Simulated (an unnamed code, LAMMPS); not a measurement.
# Structural relaxation of InP with crystalline order left by the classical run (60 atoms), part 2 of 3

Aim: bring InP with crystalline order left by the classical run (60 atoms) to a nearby minimum of the energy and see what moves.

unnamed code; Kohn-Sham DFT, PBE, PAW (set soft_2), plane waves.

The cell: 30 In and 30 P. The quench rate of 50 K/ps is orders of magnitude faster than experiment. The network of bonds at the start is that of the classical potential that made the cell. Sampling is at Γ alone, for a cell whose shortest periodic width is 12 Å.

So far. Step 3 (Single point at the start): Neighbours are counted within 3.12 Å (In-P).

### Step 4. Relaxation

The atoms are relaxed in the fixed cell, aiming at the force tolerance of the input.

Input file input.yaml:

```yaml
crystal:
  lattice:
    - [11.6766, 0.0, 0.0]
    - [0.0, 11.6766, 0.0]
    - [0.0, 0.0, 11.6766]
  atoms:
    [... the 60 atom lines of step 3 ...]
kpoints:
  mp_grid: { grid: [1, 1, 1] }
hamiltonian:
  xc: pbe
scf:
  occupations: { method: gaussian, width: 0.025 }
output:
  forces: true
relax:
  f_tol: 0.05
  max_steps: 200
```

Started as:

```sh
dft run input.yaml --threads 4 --pin off --max-ram 8192MiB --backend cpu --events-out ev --progress --plain --runs-dir out
```

Numbers of over 12 decimals in the logs are rounded to 6 here.

Log:

```text
[...]
Crystal: 60 atoms, lattice volume = 1592.023 Å³
Basis set: ecut = 420 eV, 31103 PW (Γ), exchange–correlation on 160×160×160 points (8 copies of the dense FFT grid, shifted against one another)
Bands: 330, of which v1, the nominal top of the filled ones, is band 270 counted from 1 (269 counted from 0)
Symmetry: 1 space group operations
[...]
k-points: 1
[...]
SCF iter   1: F=—  HF=-190601.139285 eV  |F-HF|=—  |Δ(HF+E_count)|=         —  Δρ=2.73e-3  dr2=2.36e-1  ethr=1.77e-3  ⟨swp⟩=7.0  Hψ=1296  notcnv=0  defer=44
[...]
SCF iter  10: F=-190601.109736 eV  HF=-190601.109758 eV  |F-HF|=2.24e-5  |Δ(HF+E_count)|=   7.06e-6  Δρ=2.07e-5  dr2=2.62e-5  ethr=1.16e-8  ⟨swp⟩=4.0  Hψ=875  notcnv=0
SCF 1 converged in 10 iterations: F = -190601.109736 eV  dr2 = 2.62e-5
[...]
relax step   1: F+E_penalty+E_count = -190601.10973578 eV  Δ(F+E_penalty+E_count) = +0.000e0 eV  max|allowed force component| = 9.705e-1 eV/Å  Δτ_max = 0.0000 Å  (10 SCF iters, dr2 threshold 6.25e-5 eV, accepted)
[...]
relax step   2: F+E_penalty+E_count = -190602.30223959 eV  Δ(F+E_penalty+E_count) = -1.193e0 eV  max|allowed force component| = 6.043e-1 eV/Å  Δτ_max = 0.1948 Å  (6 SCF iters, dr2 threshold 5.89e-5 eV, accepted)
[...]
relax step   3: F+E_penalty+E_count = -190603.07525409 eV  Δ(F+E_penalty+E_count) = -7.730e-1 eV  max|allowed force component| = 2.999e-1 eV/Å  Δτ_max = 0.1920 Å  (6 SCF iters, dr2 threshold 2.28e-5 eV, accepted)
relax step   4: F+E_penalty+E_count = -190603.47602250 eV  Δ(F+E_penalty+E_count) = -4.008e-1 eV  max|allowed force component| = 2.243e-1 eV/Å  Δτ_max = 0.2000 Å  (6 SCF iters, dr2 threshold 2.22e-5 eV, accepted)
relax step   5: F+E_penalty+E_count = -190603.55405021 eV  Δ(F+E_penalty+E_count) = -7.803e-2 eV  max|allowed force component| = 4.387e-1 eV/Å  Δτ_max = 0.1964 Å  (8 SCF iters, dr2 threshold 1.24e-5 eV, accepted)
relax step   6: F+E_penalty+E_count = -190603.67606480 eV  Δ(F+E_penalty+E_count) = -1.220e-1 eV  max|allowed force component| = 1.505e-1 eV/Å  Δτ_max = 0.0690 Å  (6 SCF iters, dr2 threshold 1.00e-4 eV, accepted)
relax step   7: F+E_penalty+E_count = -190603.73225536 eV  Δ(F+E_penalty+E_count) = -5.619e-2 eV  max|allowed force component| = 1.340e-1 eV/Å  Δτ_max = 0.2000 Å  (9 SCF iters, dr2 threshold 2.67e-6 eV, accepted)
relax step   8: F+E_penalty+E_count = -190603.77374109 eV  Δ(F+E_penalty+E_count) = -4.149e-2 eV  max|allowed force component| = 1.100e-1 eV/Å  Δτ_max = 0.0557 Å  (10 SCF iters, accepted)
relax step   9: F+E_penalty+E_count = -190603.82398390 eV  Δ(F+E_penalty+E_count) = -5.024e-2 eV  max|allowed force component| = 1.333e-1 eV/Å  Δτ_max = 0.1014 Å  (8 SCF iters, dr2 threshold 8.15e-6 eV, accepted)
relax step  10: F+E_penalty+E_count = -190603.86648311 eV  Δ(F+E_penalty+E_count) = -4.250e-2 eV  max|allowed force component| = 2.313e-1 eV/Å  Δτ_max = 0.1985 Å  (8 SCF iters, dr2 threshold 1.20e-5 eV, accepted)
relax step  11: F+E_penalty+E_count = -190603.92515358 eV  Δ(F+E_penalty+E_count) = -5.867e-2 eV  max|allowed force component| = 1.159e-1 eV/Å  Δτ_max = 0.0625 Å  (6 SCF iters, dr2 threshold 5.35e-5 eV, accepted)
relax step  12: F+E_penalty+E_count = -190604.03460609 eV  Δ(F+E_penalty+E_count) = -1.095e-1 eV  max|allowed force component| = 2.830e-1 eV/Å  Δτ_max = 0.1939 Å  (8 SCF iters, dr2 threshold 3.37e-6 eV, accepted)
relax step  13: F+E_penalty+E_count = -190604.23188279 eV  Δ(F+E_penalty+E_count) = -1.973e-1 eV  max|allowed force component| = 5.777e-1 eV/Å  Δτ_max = 0.1933 Å  (6 SCF iters, dr2 threshold 2.01e-5 eV, accepted)
relax step  14: F+E_penalty+E_count = -190604.52722232 eV  Δ(F+E_penalty+E_count) = -2.953e-1 eV  max|allowed force component| = 8.093e-1 eV/Å  Δτ_max = 0.1947 Å  (6 SCF iters, dr2 threshold 1.00e-4 eV, accepted)
relax step  15: F+E_penalty+E_count = -190604.80321902 eV  Δ(F+E_penalty+E_count) = -2.760e-1 eV  max|allowed force component| = 6.980e-1 eV/Å  Δτ_max = 0.1940 Å  (6 SCF iters, dr2 threshold 1.00e-4 eV, accepted)
relax step  16: F+E_penalty+E_count = -190604.98960698 eV  Δ(F+E_penalty+E_count) = -1.864e-1 eV  max|allowed force component| = 1.003e0 eV/Å  Δτ_max = 0.1943 Å  (6 SCF iters, dr2 threshold 1.00e-4 eV, accepted)
relax step  17: F+E_penalty+E_count = -190605.28141614 eV  Δ(F+E_penalty+E_count) = -2.918e-1 eV  max|allowed force component| = 5.837e-1 eV/Å  Δτ_max = 0.1770 Å  (6 SCF iters, dr2 threshold 1.00e-4 eV, accepted)
relax step  18: F+E_penalty+E_count = -190605.54533900 eV  Δ(F+E_penalty+E_count) = -2.639e-1 eV  max|allowed force component| = 2.772e-1 eV/Å  Δτ_max = 0.1946 Å  (6 SCF iters, dr2 threshold 1.00e-4 eV, accepted)
relax step  19: F+E_penalty+E_count = -190605.66877409 eV  Δ(F+E_penalty+E_count) = -1.234e-1 eV  max|allowed force component| = 1.581e-1 eV/Å  Δτ_max = 0.2000 Å  (7 SCF iters, dr2 threshold 1.73e-5 eV, accepted)
relax step  20: F+E_penalty+E_count = -190605.74187813 eV  Δ(F+E_penalty+E_count) = -7.310e-2 eV  max|allowed force component| = 1.341e-1 eV/Å  Δτ_max = 0.1949 Å  (7 SCF iters, dr2 threshold 5.64e-6 eV, accepted)
relax step  21: F+E_penalty+E_count = -190605.79333954 eV  Δ(F+E_penalty+E_count) = -5.146e-2 eV  max|allowed force component| = 8.763e-2 eV/Å  Δτ_max = 0.1952 Å  (7 SCF iters, dr2 threshold 5.85e-6 eV, accepted)
relax step  22: F+E_penalty+E_count = -190605.82881361 eV  Δ(F+E_penalty+E_count) = -3.547e-2 eV  max|allowed force component| = 1.099e-1 eV/Å  Δτ_max = 0.1600 Å  (8 SCF iters, dr2 threshold 3.28e-6 eV, accepted)
relax step  23: F+E_penalty+E_count = -190605.86210031 eV  Δ(F+E_penalty+E_count) = -3.329e-2 eV  max|allowed force component| = 1.013e-1 eV/Å  Δτ_max = 0.1408 Å  (8 SCF iters, dr2 threshold 5.15e-6 eV, accepted)
relax step  24: F+E_penalty+E_count = -190605.90622990 eV  Δ(F+E_penalty+E_count) = -4.413e-2 eV  max|allowed force component| = 1.361e-1 eV/Å  Δτ_max = 0.1950 Å  (8 SCF iters, dr2 threshold 8.74e-6 eV, accepted)
relax step  25: F+E_penalty+E_count = -190605.93618349 eV  Δ(F+E_penalty+E_count) = -2.995e-2 eV  max|allowed force component| = 8.181e-2 eV/Å  Δτ_max = 0.0932 Å  (6 SCF iters, dr2 threshold 1.58e-5 eV, accepted)
relax step  26: F+E_penalty+E_count = -190605.95003645 eV  Δ(F+E_penalty+E_count) = -1.385e-2 eV  max|allowed force component| = 8.216e-2 eV/Å  Δτ_max = 0.0578 Å  (9 SCF iters, accepted)
[...]
relax step  27: F+E_penalty+E_count = -190605.95560373 eV  Δ(F+E_penalty+E_count) = -5.567e-3 eV  max|allowed force component| = 3.925e-2 eV/Å  Δτ_max = 0.0283 Å  (8 SCF iters, accepted)
SCF converged after 8 iterations
Free energy (F): -190605.955604 eV
[...]
Internal energy: -190605.955604 eV  (E = F + TS)
E sigma→0 (E₀):  -190605.955604 eV
Fermi energy:    7.040938 eV
[...]
--- Forces (eV/Å), atoms counted from 1 ---
  atom   1  In    -0.01103518    -0.02115410    -0.01936084
  atom   2  In    -0.00910849     0.00301798    -0.00219106
  atom   3  In     0.00046097    -0.01271032    -0.02098611
  atom   4  In     0.01380251    -0.00603830     0.02067334
  atom   5  In     0.02584085    -0.01546406    -0.00443237
  atom   6  In     0.00934111    -0.02886513     0.00755271
  atom   7  In     0.00256518    -0.01390836    -0.01294880
  atom   8  In     0.00458951    -0.00191707    -0.00349780
  atom   9  In    -0.00176395    -0.01253865     0.01320466
  atom  10  In    -0.01069946    -0.01964106     0.00830291
  atom  11  In    -0.00850232    -0.00951654     0.01429872
  atom  12  In     0.00350450     0.03149225     0.00475147
  atom  13  In    -0.00846674     0.00646935    -0.01270905
  atom  14  In    -0.01017191    -0.00347321    -0.00430395
[...]
atom  59  P     -0.00794243     0.00877119     0.01108417
  atom  60  P     -0.00292892    -0.01374609    -0.02310048
  max |Σ_I F_I| component: 1.12e-5 eV/Å
--- Relaxed structure (27 steps of the walk, 27 accepted, 0 SCFs on fresh bases) ---
  F+E_penalty+E_count = -190605.95560373 eV   max|allowed force component| = 3.925e-2 eV/Å
  atoms:
    - { symbol: In, position: [0.200909, 1.014894, 0.684972] }
    - { symbol: In, position: [0.557555, 0.457274, 0.069542] }
    - { symbol: In, position: [0.626395, 0.745415, 0.301111] }
    - { symbol: In, position: [0.848731, 0.720929, 0.560828] }
[...]
- { symbol: P, position: [0.516155, 0.591208, 0.630577] }
```

The job ended after 4.3 min (4 threads of Arm Neoverse V2, shared host; peak memory 1.8 GiB; 17 min of CPU time).

Relaxation path (22 of 27):

```
step  energy less that of the first step (eV)  largest force component (eV/Å)
   1                                   0.0000                          0.9705
   2                                  -1.1925                          0.6043
   3                                  -1.9655                          0.2999
   5                                  -2.4443                          0.4387
   6                                  -2.5663                          0.1505
   7                                  -2.6225                          0.1340
   8                                  -2.6640                          0.1100
  10                                  -2.7567                          0.2313
  11                                  -2.8154                          0.1159
  12                                  -2.9249                          0.2830
  13                                  -3.1221                          0.5777
  15                                  -3.6935                          0.6980
  16                                  -3.8799                          1.0026
  17                                  -4.1717                          0.5837
  18                                  -4.4356                          0.2772
  20                                  -4.6321                          0.1341
  21                                  -4.6836                          0.0876
  22                                  -4.7191                          0.1099
  23                                  -4.7524                          0.1013
  25                                  -4.8264                          0.0818
  26                                  -4.8403                          0.0822
  27                                  -4.8459                          0.0392
```

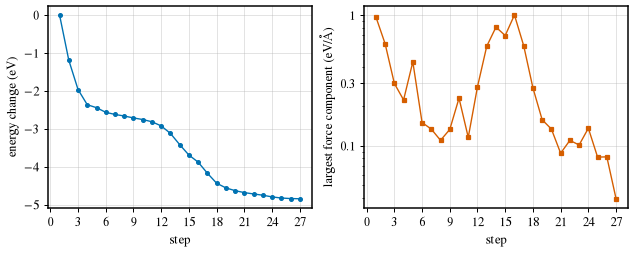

Energy and largest force along the relaxation.

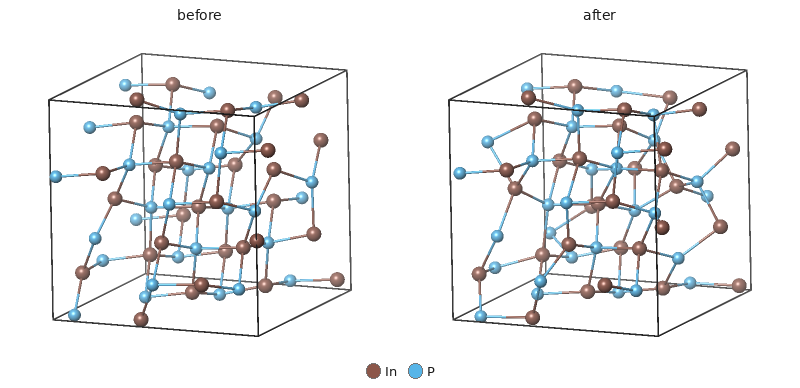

Before and after, at one scale. Bonds to atoms that aren't drawn are left out.

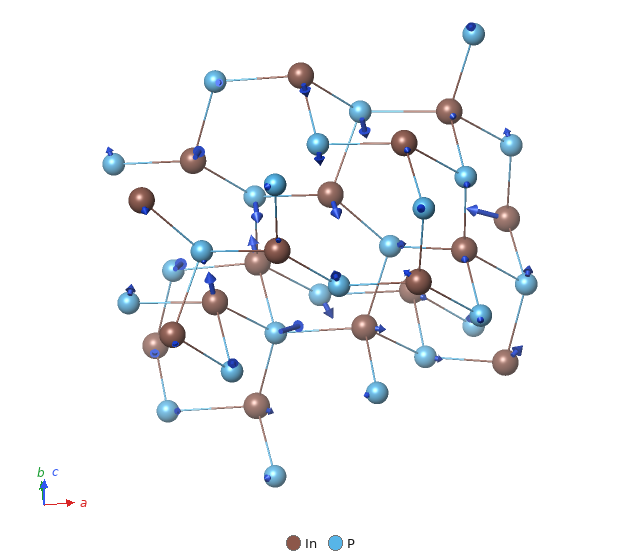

Displacements in the relaxation, scaled; the longest in the cell stands for 1.31 Å. Drawn is a slice 7 Å thick, seen at a slant to the ac plane.

The atoms that moved most (Å):

```
atom      dx      dy      dz  length
 P35   0.742   0.897  -0.599   1.309
 In8  -1.093  -0.018   0.223   1.115
 P32   0.292   0.899  -0.584   1.111
 In5  -0.940  -0.120   0.497   1.070
 In1   0.226   0.762  -0.358   0.872
 P58   0.012  -0.833  -0.043   0.835
In29  -0.127   0.129   0.767   0.788
 P39   0.134  -0.071  -0.744   0.760
```

The relaxation changed the energy by -80.8 meV/atom, and atoms moved by 0.49 Å r.m.s., 1.3 Å at most.

### Step 5. Structure statistics after relaxation

Bonds before and after, by the cutoffs listed below:

```
pair  bonds before  bonds after  mean before (Å)  mean after (Å)  spread before (Å)  spread after (Å)
In-P           112          120            2.601           2.662              0.048             0.119
```

Density 4.56 g/cm³, 26.53 Å³ an atom.

Pair distribution functions g(r), in bins of 0.2 Å:

```
r (Å)  total  In-In  In-P   P-P
 2.20   0.14   0.00  0.00  0.57
 2.40   0.12   0.00  0.23  0.00
 2.60   4.88   0.00  9.77  0.00
 2.80   0.82   0.18  1.54  0.00
 3.00   0.16   0.00  0.32  0.00
 3.20   0.17   0.40  0.14  0.00
 3.40   0.18   0.13  0.12  0.36
 3.60   0.52   0.86  0.27  0.66
 3.80   0.97   1.74  0.44  1.27
 4.00   1.24   2.19  0.26  2.26
 4.20   1.79   2.80  0.83  2.70
 4.40   2.06   2.94  1.17  2.99
 4.60   1.27   1.21  0.77  2.33
 4.80   1.15   1.10  1.28  0.92
 5.00   0.86   0.51  1.19  0.57
 5.20   0.72   0.16  1.12  0.47
 5.40   0.86   1.01  1.01  0.43
 5.60   0.82   0.67  0.99  0.63
```

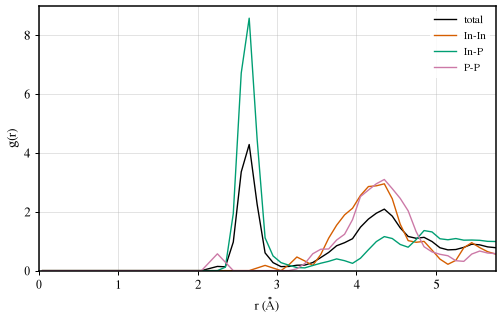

Pair distribution functions, lightly smoothed.

Bonds by pair of elements; cutoffs follow the first minimum of g(r), held within bounds set by covalent radii, and pairs that aren't listed don't count as bonded:

```
pair A-B  cutoff (Å)  bonds  mean length (Å)  spread (Å)  shortest (Å)  B about A  A about B
   In-In         2.9      1             2.83           0          2.83      0.067      0.067
    In-P        3.31    120             2.66       0.119          2.47          4          4
     P-P        2.91      2             2.22       0.006          2.21      0.133      0.133
```

How many atoms have how many bonded neighbours:

```
element  mean  3   4  5
     In  4.07  2  24  4
      P  4.13  0  26  4
```

Bond angles, per cent of each kind in bins of 5°:

```
angle (°)  In-P-In  P-In-P  In-P-P
    65–70      0.5     0.5     0.0
    70–75      1.6     0.5     0.0
    75–80      1.6     3.8     0.0
    80–85      2.2     3.3     0.0
    85–90      5.4     3.3     8.3
    90–95      7.1     4.9     8.3
   95–100      9.8     8.2    16.7
  100–105     13.0    13.6    25.0
  105–110     16.3    16.8     8.3
  110–115     15.8    13.6     8.3
  115–120      7.1     8.2    16.7
  120–125      7.1     8.2     8.3
  125–130      3.3     7.1     0.0
  130–135      2.2     4.3     0.0
  135–140      2.2     0.5     0.0
  140–145      1.6     1.1     0.0
  145–150      1.6     1.1     0.0
  150–155      1.1     1.1     0.0
  155–160      0.5     0.0     0.0
```

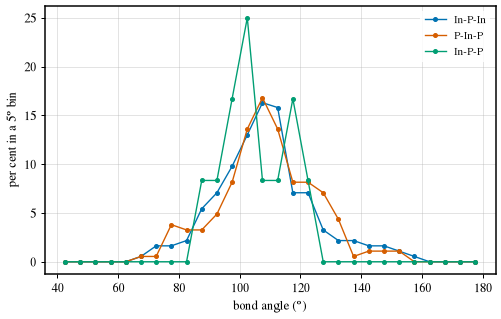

Distributions of the most common bond angles.

Bond angles (no mean is given where the spread exceeds 20°):

```
  angle  count  mean (°)  spread (°)
In-P-In    184       108          16
 P-In-P    184       109        15.6
 In-P-P     12       105        10.2
In-In-P      6       102        13.4
```

Bond length by coordination (bonds to H left out):

```
element  coordination  atoms  mean bond length (Å)
     In             3      2                  2.56
     In             4     24                  2.65
     In             5      4                  2.75
      P             4     26                  2.62
      P             5      4                  2.79
```

Rings of the network by King's shortest-path rule, up to 12 atoms, one path for each pair of neighbours; H, halogens, alkali and alkaline-earth atoms are left out, and the last column divides by all other atoms, bonded or not:

```
ring size (atoms)  rings  per network atom
                4      9              0.15
                5      9              0.15
                6    101              1.68
                7      6               0.1
                8      7             0.117
```

First main peaks of g(r), for some of the pairs, lie near 4.3 Å (In-In), 2.6 Å (In-P) and 4.3 Å (P-P). Counting bonds as in the table, 80 % of In atoms have 4 and 87 % of P atoms have 4 bonded neighbours. The In-P-In angle averages 108° with a spread of 16°. Rings of 6 atoms are the most common (77 % of those counted); sizes run from 4 to 8.

(Part 2 of 3 ends here.)

[Logs are printed without paths, hosts, clocks, repeated set-up lines and the standing remarks that a program may print on its own settings, such as how far it seeks lower states.]

[Hosts, paths, dates, database ids (printed as entryN), source tags and the programs' standing remarks are cut or masked in the printed files.]
